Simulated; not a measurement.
# Bands of antimonene bilayer along high-symmetry lines

Antimonene bilayer, a = 4.193 Å in the plane. The plot shows bands taken from a PBE calculation by the program (a plane-wave cutoff of 420 eV and 12 × 12 × 1 k-points). Zero is the top of the valence band.

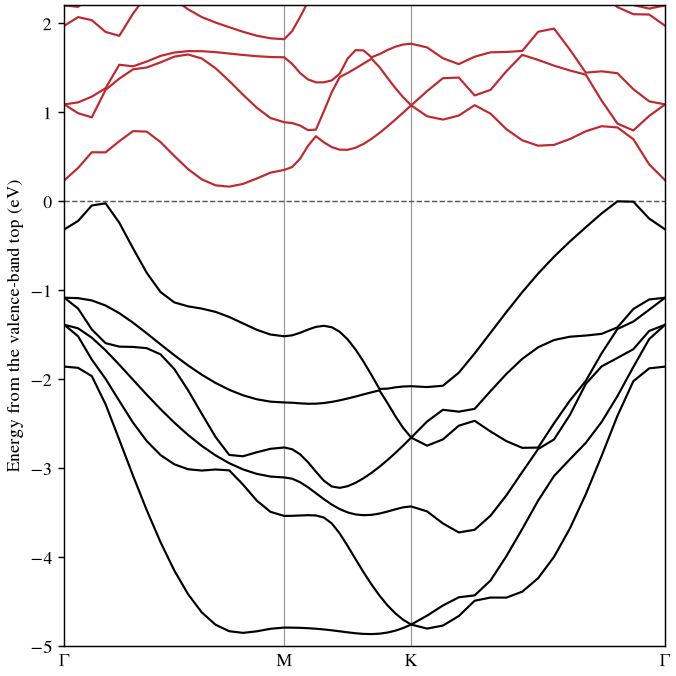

On the lines shown, the highest filled state is between Γ and K (about 19 % of the way from Γ), the lowest empty one between M and Γ (about 25 % of the way from M). That makes an indirect gap of 0.17 eV. Vertical transitions start at 0.55 eV, at Γ. The top valence bands (6 of them) reach down to −4.9 eV. Spin–orbit coupling is left out.

| point | highest filled (eV) | lowest empty (eV) | difference (eV) |
| --- | --- | --- | --- |
| Γ | −0.31 | 0.24 | 0.55 |
| M | −1.52 | 0.35 | 1.87 |
| K | −2.08 | 1.08 | 3.16 |

Cost of the run (SCF, bands and DOS, PBE-D3(BJ), Sb, 4 atoms, k-mesh 12×12×1, cutoff 420 eV): 21 s of wall time on 4 threads of Intel Xeon at 2.50GHz (Skylake/Cascade Lake), shared host.
